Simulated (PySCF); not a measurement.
System: C5H8O2 (SMILES COC(=O)C1CC1).

Input file:

```
{"job": {"kind": "nmr", "xc": "PBE0", "basis": "pcSseg-2"}, "charge": 0, "multiplicity": 1}
C      2.715717     0.466700     0.054558
O      1.554260    -0.306404     0.333551
C      0.400050     0.227452    -0.090501
O      0.329146     1.283106    -0.666484
C     -0.746872    -0.640107     0.240727
C     -1.913744    -0.626319    -0.713383
C     -2.041131     0.044815     0.601246
H      2.643847     1.451431     0.518271
H      3.551857    -0.090280     0.471358
H      2.842451     0.595568    -1.021335
H     -0.502876    -1.568011     0.739414
H     -2.423231    -1.567609    -0.872573
H     -1.801861     0.004334    -1.585696
H     -2.639442    -0.423057     1.372093
H     -2.017138     1.126715     0.614163
```

Command:

```sh
OMP_NUM_THREADS=1 python probes_run.py task.json out
```

Geometry: PBE0-D3(BJ)/def2-TZVP.

Theory: PBE0/pcSseg-2, SCF density, gas phase, non-relativistic in PySCF 2.14.0.

What will maps of the electron density and electron localisation function show?

C–O (1.20 Å): the density is about 3.4 e/Å³ at the midpoint; the ELF peaks at about 0.85 between the atoms; a multiple bond.
C–C (1.48 Å): the density is about 1.9 e/Å³ at the midpoint; the ELF peaks at about 0.95 between the atoms (a shared electron pair).
C–H (1.08 Å): the density is about 2.1 e/Å³ at the midpoint; the ELF climbs to about 1 towards the hydrogen, as it does in any bond to H (a covalent bond by its length).
C–O (1.34 Å): ρ is about 2.5 e/Å³ halfway; the ELF peaks at about 0.90 between the atoms: a shared but strongly polarised pair.

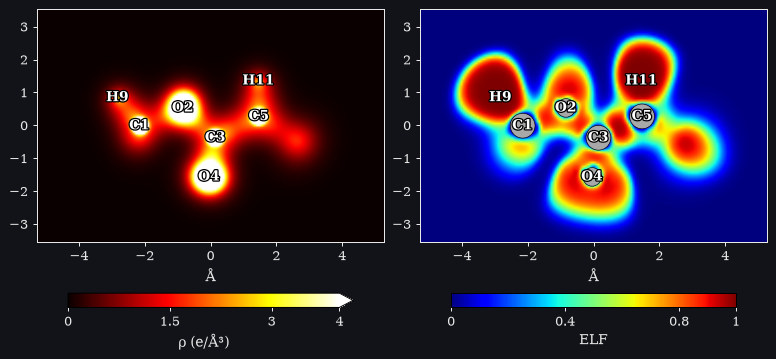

Computed electron density and electron localisation function on the plane of atoms C1, O2 and C3, in this order. Grey discs cover the atomic cores in the ELF map. 

Time and hardware: the PBE0/pcSseg-2 NMR shielding run behind this (15 atoms in its input) took 71 s of wall time on one thread of Arm Neoverse V2, with a peak memory of 1.5 GiB. The host was shared with other jobs, which can slow a run.
